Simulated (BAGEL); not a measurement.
**singlet C2H5SSi+ at 5 levels**

Aim: a comparison of 5 runs (HF/cc-pVDZ, B3LYP/6-31G*, B3LYP/cc-pVDZ, PBE0/cc-pVDZ, RI-MP2/cc-pVDZ) of singlet C2H5SSi+. 

Program for the calculation: BAGEL 1.2.2.

4 further runs of the same task are left out: 4 that didn't finish. Runs told in other sessions of the task aren't counted.

## 1. The structure to begin with

The species is C2H5SSi+ (9 atoms), meant as a singlet with charge +1. SMILES of the parent species: `CC([SiH2])=S`. The coordinates come from a GFN2-xTB relaxation. This is one conformer, not always the lowest. That shape belongs to the parent species and isn't relaxed for this state.

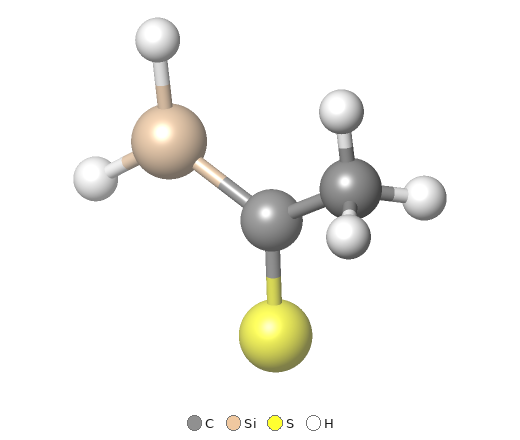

Viewed from a chosen angle; carbon grey, silicon light orange, sulfur yellow, hydrogen white.

## 2. A single-point energy at HF/cc-pVDZ (density fitting with qzvpp-jkfit) (run 1)

Input file calc.json:

```json
{ "bagel": [

{
  "title": "molecule",
  "basis": "cc-pvdz.json",
  "df_basis": "qzvpp-jkfit",
  "angstrom": true,
  "geometry": [
    { "atom": "C", "xyz": [       0.004330,       1.210560,      -0.513680 ] },
    { "atom": "C", "xyz": [      -0.392140,      -0.218610,      -0.298840 ] },
    { "atom": "Si", "xyz": [       0.368050,      -1.306340,       0.931750 ] },
    { "atom": "S", "xyz": [      -1.615490,      -0.892790,      -1.243720 ] },
    { "atom": "H", "xyz": [       0.390390,       1.340510,      -1.525350 ] },
    { "atom": "H", "xyz": [      -0.868850,       1.855960,      -0.418990 ] },
    { "atom": "H", "xyz": [       0.763420,       1.530540,       0.198030 ] },
    { "atom": "H", "xyz": [      -0.076970,      -2.678200,       1.053800 ] },
    { "atom": "H", "xyz": [       1.427260,      -0.841640,       1.817000 ] }
  ]
},

{
  "title": "hf",
  "charge": 1
},

{
  "title": "print",
  "file": "orbitals.molden",
  "orbitals": true
}

]}
```

The basis set cc-pVDZ is read from a file made from the Basis Set Exchange's data (not shown).

On the command line:

```console
BAGEL_NUM_THREADS=1 BAGEL calc.json > calc.out
```

Standard output:

```text
* using 1 threads per process

  ===============================================================
  ===============================================================

  *** Geometry ***

  { "atom" : "C", "xyz" : [      0.008183,      2.287627,     -0.970715 ] },
  { "atom" : "C", "xyz" : [     -0.741037,     -0.413113,     -0.564726 ] },
  { "atom" : "Si", "xyz" : [      0.695514,     -2.468625,      1.760752 ] },
  { "atom" : "S", "xyz" : [     -3.052834,     -1.687129,     -2.350290 ] },
  { "atom" : "H", "xyz" : [      0.737730,      2.533197,     -2.882494 ] },
  { "atom" : "H", "xyz" : [     -1.641889,      3.507256,     -0.791776 ] },
  { "atom" : "H", "xyz" : [      1.442655,      2.892301,      0.374222 ] },
  { "atom" : "H", "xyz" : [     -0.145452,     -5.061065,      1.991393 ] },
  { "atom" : "H", "xyz" : [      2.697131,     -1.590469,      3.433632 ] },

  Number of auxiliary basis functions:      496

  Since a DF basis is specified, we compute 2- and 3-index integrals:
    o Being stored without compression. Storage requirement is 0.031 GB

  Number of basis functions:       89
  Number of electrons      :       47

    * METHOD: MOLECULE                             0.27

  *** RHF ***

  === Nuclear Repulsion ===
   189.1970795440

      * DIIS with orbital gradients will be used.

  === RHF iteration (cc-pvdz.json) ===
      0       -764.67091651          0.01069375           0.08
      1       -764.76603816          0.00437014           0.07
      2       -764.77880701          0.00162307           0.07
      3       -764.78084429          0.00059714           0.07
      4       -764.78111148          0.00013720           0.07
      5       -764.78113942          0.00004245           0.07
      6       -764.78114461          0.00001750           0.07
      7       -764.78114558          0.00000797           0.07
      8       -764.78114574          0.00000283           0.07
      9       -764.78114576          0.00000078           0.07
     10       -764.78114576          0.00000040           0.07
     11       -764.78114576          0.00000029           0.07
     12       -764.78114576          0.00000020           0.07
     13       -764.78114576          0.00000010           0.07
     14       -764.78114576          0.00000004           0.07
     15       -764.78114576          0.00000002           0.07
     16       -764.78114576          0.00000001           0.07
    * SCF iteration converged.

    * Permanent dipole moment:
           (   -1.250158,     0.506963,    -1.468769) a.u.

    * METHOD: HF                                   1.42

    * METHOD: PRINT                                0.02

  ===============================================================
```

It took 1.9 s on 1 thread of Arm Neoverse V1, shared host; peak memory 0.13 GiB.

## 3. The energy at B3LYP/6-31G(d) (density fitting with qzvpp-jkfit, spherical functions) (run 2)

Input file dft.json:

```json
{ "bagel": [

{
  "title": "molecule",
  "basis": "6-31gs.json",
  "df_basis": "qzvpp-jkfit",
  "angstrom": true,
  "geometry": [
    { "atom": "C", "xyz": [    0.004330,    1.210560,   -0.513680 ] },
    { "atom": "C", "xyz": [   -0.392140,   -0.218610,   -0.298840 ] },
    { "atom": "Si", "xyz": [    0.368050,   -1.306340,    0.931750 ] },
    { "atom": "S", "xyz": [   -1.615490,   -0.892790,   -1.243720 ] },
    { "atom": "H", "xyz": [    0.390390,    1.340510,   -1.525350 ] },
    { "atom": "H", "xyz": [   -0.868850,    1.855960,   -0.418990 ] },
    { "atom": "H", "xyz": [    0.763420,    1.530540,    0.198030 ] },
    { "atom": "H", "xyz": [   -0.076970,   -2.678200,    1.053800 ] },
    { "atom": "H", "xyz": [    1.427260,   -0.841640,    1.817000 ] }
  ]
},
{ "title": "ks", "xc_func": "b3lyp", "charge": 1 },
{ "title": "print", "file": "orbitals.molden", "orbitals": true }

]}
```

The basis set 6-31G* is read from a file made from the Basis Set Exchange's data (not shown).

On the command line:

```console
BAGEL_NUM_THREADS=1 BAGEL dft.json > dft.out
```

Standard output:

```text
* using 1 threads per process

  ===============================================================
  ===============================================================

  *** Geometry ***

  { "atom" : "C", "xyz" : [      0.008183,      2.287627,     -0.970715 ] },
  { "atom" : "C", "xyz" : [     -0.741037,     -0.413113,     -0.564726 ] },
  { "atom" : "Si", "xyz" : [      0.695514,     -2.468625,      1.760752 ] },
  { "atom" : "S", "xyz" : [     -3.052834,     -1.687129,     -2.350290 ] },
  { "atom" : "H", "xyz" : [      0.737730,      2.533197,     -2.882494 ] },
  { "atom" : "H", "xyz" : [     -1.641889,      3.507256,     -0.791776 ] },
  { "atom" : "H", "xyz" : [      1.442655,      2.892301,      0.374222 ] },
  { "atom" : "H", "xyz" : [     -0.145452,     -5.061065,      1.991393 ] },
  { "atom" : "H", "xyz" : [      2.697131,     -1.590469,      3.433632 ] },

  Number of auxiliary basis functions:      496

  Since a DF basis is specified, we compute 2- and 3-index integrals:
    o Being stored without compression. Storage requirement is 0.022 GB

  Number of basis functions:       74
  Number of electrons      :       47

    * METHOD: MOLECULE                             0.26

  *** Kohn-Sham DFT ***

    * Removing 16409 points whose weight is below 1.00e-10
    * Grid points: 117745

  === Nuclear Repulsion ===
   189.1970795440

       - DIIS with orbital gradients will be used.

  === KS iteration (b3lyp / 6-31gs.json) ===
      0       -729.59176537          0.14898627           0.37
      1       -736.84401360          0.13743132           0.34
      2       -719.32032460          0.18008463           0.34
      3       -753.57514023          0.12357192           0.35
      4       -760.35330533          0.07984590           0.34
      5       -765.40625950          0.03937921           0.34
      6       -766.31776222          0.02145624           0.34
      7       -766.45467509          0.01216355           0.34
      8       -766.53432714          0.00405593           0.34
      9       -766.54381451          0.00129898           0.35
     10       -766.54485650          0.00029364           0.35
     11       -766.54490706          0.00008772           0.35
     12       -766.54491107          0.00003371           0.35
     13       -766.54491165          0.00000630           0.35
     14       -766.54491166          0.00000401           0.35
     15       -766.54491167          0.00000033           0.36
     16       -766.54491167          0.00000029           0.36
     17       -766.54491167          0.00000007           0.35
     18       -766.54491167          0.00000003           0.35
     19       -766.54491167          0.00000002           0.35
     20       -766.54491167          0.00000001           0.34
    * SCF iteration converged.

    * Permanent dipole moment:
           (   -1.136425,     0.381663,    -1.298655) a.u.

    * METHOD: KS                                   7.96

    * METHOD: PRINT                                0.01

  ===============================================================
```

It took 8.4 s on 1 thread of Arm Neoverse V1, shared host; peak memory 0.43 GiB.

## 4. A single-point energy at B3LYP/cc-pVDZ (density fitting with qzvpp-jkfit) (run 3)

calc.json, as its differences from that of step 2:

```diff
@@ -20,12 +20,5 @@
 
-{
-  "title": "hf",
-  "charge": 1
-},
+{ "title": "ks", "xc_func": "b3lyp", "charge": 1 },
 
-{
-  "title": "print",
-  "file": "orbitals.molden",
-  "orbitals": true
-}
+{ "title": "print", "file": "orbitals.molden", "orbitals": true }
```

The basis set cc-pVDZ is read from a file made from the Basis Set Exchange's data (not shown).

On the command line:

```console
BAGEL_NUM_THREADS=1 BAGEL calc.json > calc.out
```

Standard output:

```text
* using 1 threads per process

  ===============================================================
  ===============================================================

  *** Geometry ***

  { "atom" : "C", "xyz" : [      0.008183,      2.287627,     -0.970715 ] },
  { "atom" : "C", "xyz" : [     -0.741037,     -0.413113,     -0.564726 ] },
  { "atom" : "Si", "xyz" : [      0.695514,     -2.468625,      1.760752 ] },
  { "atom" : "S", "xyz" : [     -3.052834,     -1.687129,     -2.350290 ] },
  { "atom" : "H", "xyz" : [      0.737730,      2.533197,     -2.882494 ] },
  { "atom" : "H", "xyz" : [     -1.641889,      3.507256,     -0.791776 ] },
  { "atom" : "H", "xyz" : [      1.442655,      2.892301,      0.374222 ] },
  { "atom" : "H", "xyz" : [     -0.145452,     -5.061065,      1.991393 ] },
  { "atom" : "H", "xyz" : [      2.697131,     -1.590469,      3.433632 ] },

  Number of auxiliary basis functions:      496

  Since a DF basis is specified, we compute 2- and 3-index integrals:
    o Being stored without compression. Storage requirement is 0.031 GB

  Number of basis functions:       89
  Number of electrons      :       47

    * METHOD: MOLECULE                             0.27

  *** Kohn-Sham DFT ***

    * Removing 16409 points whose weight is below 1.00e-10
    * Grid points: 117745

  === Nuclear Repulsion ===
   189.1970795440

       - DIIS with orbital gradients will be used.

  === KS iteration (b3lyp / cc-pvdz.json) ===
      0       -737.72858455          0.09801532           0.45
      1       -737.87257584          0.12165636           0.41
      2       -727.53218115          0.09168892           0.42
      3       -748.97953003          0.08721715           0.42
      4       -758.64362553          0.09963427           0.42
      5       -763.52906490          0.06092807           0.42
      6       -761.98311781          0.07411367           0.41
      7       -762.40981572          0.06954236           0.41
      8       -736.14649370          0.17964451           0.41
      9       -765.74509937          0.03344668           0.42
     10       -766.44430753          0.01568011           0.42
     11       -766.37880986          0.01577135           0.44
     12       -766.58562214          0.00147837           0.44
     13       -766.58635668          0.00117964           0.42
     14       -766.58720525          0.00027747           0.42
     15       -766.58725777          0.00005296           0.42
     16       -766.58726341          0.00002545           0.42
     17       -766.58726600          0.00001069           0.42
     18       -766.58726633          0.00000752           0.41
     19       -766.58726645          0.00000370           0.42
     20       -766.58726647          0.00000177           0.42
     21       -766.58726647          0.00000101           0.42
     22       -766.58726647          0.00000023           0.42
     23       -766.58726647          0.00000020           0.42
     24       -766.58726647          0.00000007           0.42
     25       -766.58726647          0.00000003           0.42
     26       -766.58726647          0.00000002           0.42
     27       -766.58726647          0.00000001           0.42
    * SCF iteration converged.

    * Permanent dipole moment:
           (   -1.110537,     0.368213,    -1.266741) a.u.

    * METHOD: KS                                  12.53

    * METHOD: PRINT                                0.02

  ===============================================================
```

It took 13 s on 1 thread of Arm Neoverse V1, shared host; peak memory 0.49 GiB.

Run 4 isn't shown in full; the table further down has it.

## 5. The energy at RI-MP2/cc-pVDZ (density fitting with qzvpp-jkfit) (run 5)

calc.json, as its differences from that of step 4:

```diff
@@ -20,5 +20,5 @@
 
-{ "title": "ks", "xc_func": "b3lyp", "charge": 1 },
+{ "title": "hf", "charge": 1 },
 
-{ "title": "print", "file": "orbitals.molden", "orbitals": true }
+{ "title": "mp2", "charge": 1, "ncore": 12 }
```

The basis set cc-pVDZ is read from a file made from the Basis Set Exchange's data (not shown).

On the command line:

```console
BAGEL_NUM_THREADS=1 BAGEL calc.json > calc.out
```

Standard output:

```text
* using 1 threads per process

  ===============================================================
  ===============================================================

  *** Geometry ***

  { "atom" : "C", "xyz" : [      0.008183,      2.287627,     -0.970715 ] },
  { "atom" : "C", "xyz" : [     -0.741037,     -0.413113,     -0.564726 ] },
  { "atom" : "Si", "xyz" : [      0.695514,     -2.468625,      1.760752 ] },
  { "atom" : "S", "xyz" : [     -3.052834,     -1.687129,     -2.350290 ] },
  { "atom" : "H", "xyz" : [      0.737730,      2.533197,     -2.882494 ] },
  { "atom" : "H", "xyz" : [     -1.641889,      3.507256,     -0.791776 ] },
  { "atom" : "H", "xyz" : [      1.442655,      2.892301,      0.374222 ] },
  { "atom" : "H", "xyz" : [     -0.145452,     -5.061065,      1.991393 ] },
  { "atom" : "H", "xyz" : [      2.697131,     -1.590469,      3.433632 ] },

  Number of auxiliary basis functions:      496

  Since a DF basis is specified, we compute 2- and 3-index integrals:
    o Being stored without compression. Storage requirement is 0.031 GB

  Number of basis functions:       89
  Number of electrons      :       47

    * METHOD: MOLECULE                             0.27

  *** RHF ***

  === Nuclear Repulsion ===
   189.1970795440

      * DIIS with orbital gradients will be used.

  === RHF iteration (cc-pvdz.json) ===
      0       -764.67091651          0.01069375           0.08
      1       -764.76603816          0.00437014           0.07
      2       -764.77880701          0.00162307           0.07
      3       -764.78084429          0.00059714           0.07
      4       -764.78111148          0.00013720           0.07
      5       -764.78113942          0.00004245           0.07
      6       -764.78114461          0.00001750           0.07
      7       -764.78114558          0.00000797           0.07
      8       -764.78114574          0.00000283           0.07
      9       -764.78114576          0.00000078           0.07
     10       -764.78114576          0.00000040           0.07
     11       -764.78114576          0.00000029           0.07
     12       -764.78114576          0.00000020           0.07
     13       -764.78114576          0.00000010           0.07
     14       -764.78114576          0.00000004           0.07
     15       -764.78114576          0.00000002           0.07
     16       -764.78114576          0.00000001           0.07
    * SCF iteration converged.

    * Permanent dipole moment:
           (   -1.250158,     0.506963,    -1.468769) a.u.

    * METHOD: HF                                   1.41

  *** RHF ***

  === Nuclear Repulsion ===
   189.1970795440

      * DIIS with orbital gradients will be used.

  === RHF iteration (cc-pvdz.json) ===
      0       -764.78114576          0.00000001           0.07
    * SCF iteration converged.

    * Permanent dipole moment:
           (   -1.250158,     0.506963,    -1.468770) a.u.

  === DF-MP2 calculation ===

    * freezing 12 orbitals
    * 3-index integral transformation done
    * assembly done

      MP2 correlation energy:   -0.4868556428      0.03

      MP2 total energy:       -765.2680014070

    * METHOD: MP2                                  0.19

  ===============================================================
```

Run time: 2 s. Hardware: 1 thread of Arm Neoverse V1, shared host; peak memory 0.13 GiB.

## 6. Overview of the runs

```tsv
run	level	frozen core orbitals	energy (Eh)	HOMO energy (eV)	LUMO energy (eV)	HOMO–LUMO gap (eV)	wall time
1	HF/cc-pVDZ (density fitting with qzvpp-jkfit)	–	-764.781146	-14.85	-6.45	8.40	1.9 s
2	B3LYP/6-31G* (density fitting with qzvpp-jkfit, spherical functions)	–	-766.544912	-11.73	-9.94	1.79	8.4 s
3	B3LYP/cc-pVDZ (density fitting with qzvpp-jkfit)	–	-766.587266	-11.73	-9.94	1.79	13 s
4	PBE0/cc-pVDZ (density fitting with qzvpp-jkfit)	–	-766.188988	-11.99	-9.79	2.20	11 s
5	RI-MP2/cc-pVDZ (density fitting with qzvpp-jkfit)	12	-765.268001	–	–	–	2 s
```

## 7. Outcome

```
                                           quantity          value
                                run 5: total energy  -765.26800 Eh
run 5: correlation energy (12 core orbitals frozen)     -486.9 mEh
```

Over runs 1, 2, 3, 4 the HOMO–LUMO gap runs from 1.79 eV (B3LYP/6-31G*) to 8.40 eV (HF/cc-pVDZ). The two ends differ in method and basis. Totals of different functionals can't be ranked against each other. All runs together took 37 s, the longest 13 s.
